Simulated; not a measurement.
# AlBH₂ (singlet): trial inputs and their diagnosis at scale of all distances = 2.447

2 inputs are run for AlBH₂ (singlet) as typed; the log has to tell whether the result can be used and what must change.

Computed with an electronic-structure code, Gaussian basis. Level: the settings change from run to run.

13 further runs of the same task are left out: 1 for a mislabelled method, 10 that didn't finish, 2 set aside as unsound or not needed.

## (1) The geometry

The geometry derives from a PBE0/def2-TZVP stationary point (not a proven minimum). All distances are scaled together.

4 atoms, charge 0, spin multiplicity 1.

Atoms are counted from 1 here; the program's logs count them from 0.

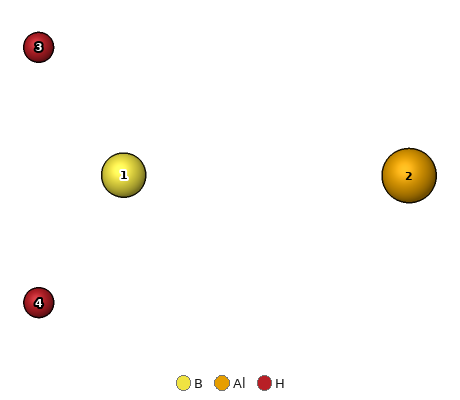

The geometry (boron yellow, aluminium amber, hydrogen red); atoms are numbered from 1 in the order of the file.

## (2) Attempt 1

in.yaml reads:

```yaml
crystal:
  periodic: [false, false, false]
  atoms:
    - {symbol: B, position_ang: [0.000000, 0.000000, 3.633270]}
    - {symbol: Al, position_ang: [0.000000, 0.000000, -1.849114]}
    - {symbol: H, position_ang: [0.000000, 2.459186, 5.264528]}
    - {symbol: H, position_ang: [0.000000, -2.459186, 5.264528]}
basis:
  gaussian: {orbitals: aug-cc-pVDZ, fitting: {mean_field: def2-universal-jkfit}}
magnetization: {spin_polarized: false}
correlation: {method: mp2, electrons: outside_noble_gas}
scf: {lower_state_search: light}
scf: {max_iter: 3}
```

Command:

```bash
$ dft run in.yaml --threads 1 --pin off --events-out ev --progress --plain --max-ram 2393MiB
```

The program printed:

```text
Error: YAML parse error: error: line 13 column 1: duplicate mapping key: scf, set DuplicateKeyPolicy in Options if acceptable
  --> <input>:13:1
   |
11 | correlation: {method: mp2, electrons: outside_noble_gas}
12 | scf: {lower_state_search: light}
13 | scf: {max_iter: 3}
   | ^ duplicate mapping key: scf, set DuplicateKeyPolicy in Options if acceptable
```

Wall time 0.03 s (1 thread of Arm Neoverse V2, shared host).

**Diagnosis.** The run ended at the input check. It says: «line 13 column 1: duplicate mapping key: scf, set DuplicateKeyPolicy in Options if acceptable» The same key is given twice at one level. What to do: keep one of the two, with both settings in it.

## (3) Attempt 2

in.yaml reads:

```yaml
crystal:
  periodic: [false, false, false]
  atoms:
    - {symbol: B, position_ang: [0.000000, 0.000000, 3.633270]}
    - {symbol: Al, position_ang: [0.000000, 0.000000, -1.849114]}
    - {symbol: H, position_ang: [0.000000, 2.459186, 5.264528]}
    - {symbol: H, position_ang: [0.000000, -2.459186, 5.264528]}
basis:
  gaussian: {orbitals: cc-pVDZ}
correlation: {method: fic_mrcisd_q, electrons: outside_noble_gas, active_space: {window: {electrons: 2, orbitals: 2}, states: [{multiplicity: 1, weights: [1, 1]}], root: 2}}
accuracy: high
scf: {omitted_lower_state_checks: [cluster_reference]}
```

Launched as before.

The program printed:

```text
Error: the active space averages no state 2, counted from zero
```

Wall time 0.03 s (1 thread of Arm Neoverse V2, shared host).

**Diagnosis.** The run was refused. The root asked for lies beyond the states averaged. To mend it, average more states or name a lower root.

## (4) How the runs ended

| attempt | level | ended | cause | time |
| --- | --- | --- | --- | --- |
| 1 | MP2 on RHF/aug-cc-pVDZ | refused | the same key is given twice at one level | 0.03 s |
| 2 | MRCISD+Q(2,2)/cc-pVDZ | refused | the root asked for lies beyond the states averaged | 0.03 s |

2 refused.
